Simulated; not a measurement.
Consider LaMg.

The calculation's input:

```
crystal:
  lattice:
    - [3.7805604025, 0.0, 0.0]
    - [0.0, 3.7805604025, 0.0]
    - [0.0, 0.0, 4.2255323619]
  atoms:
    - { symbol: La, position: [0.0, 0.0, 0.0] }
    - { symbol: Mg, position: [0.5, 0.5, 0.5] }
basis:
  ecutwfc: 420
kpoints:
  mp_grid: { grid: [12, 12, 12] }
hamiltonian:
  xc: pbe
scf:
  occupations: { method: gaussian, width: 0.15 }
output:
  forces: true
  stress: true
  eigenvalues: true
  write_density: true
  write_potential: true
  elf: true
  volumetric_format: npy
```

Command:

```sh
dft run input.yaml --threads 2 --pin off --max-ram 5120MiB --backend cpu --events-out ev --progress --plain --runs-dir out
```

Below, planes, directions and counts refer to the conventional cell (a = 3.78 Å, b = 3.78 Å, c = 4.23 Å, α = 90.00°, β = 90.00°, γ = 90.00°).

Space group P4/mmm; a generated structure, not necessarily the stable one; built by placing these elements on a known structure type; computed without spin polarisation.

Level of theory: DFT PBE, scalar-relativistic, plane waves, PAW.

Predict the valence pseudo-density and electron localisation function between the atoms.

Answer. La–Mg (3.41 Å): ρ is about 0.11 e/Å³ halfway; the ELF is about 0.15 at the midpoint; no localised pair shows between them.

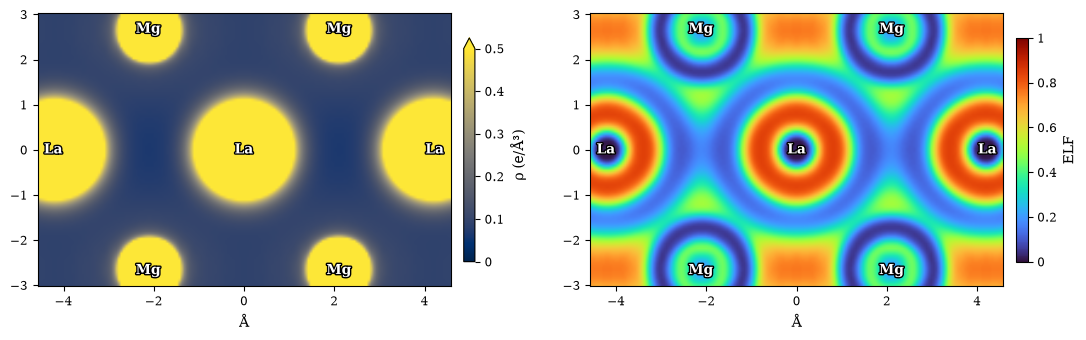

Computed valence pseudo-density and electron localisation function on the (110) plane of the conventional cell, in this order. 

The PBE single point behind this (2 atoms in its input) took 6.9 s (wall time) on 2 threads of Intel Xeon Platinum 8259CL (Skylake/Cascade Lake), with a peak memory of 0.51 GiB. The host was shared, and the program was a development build.
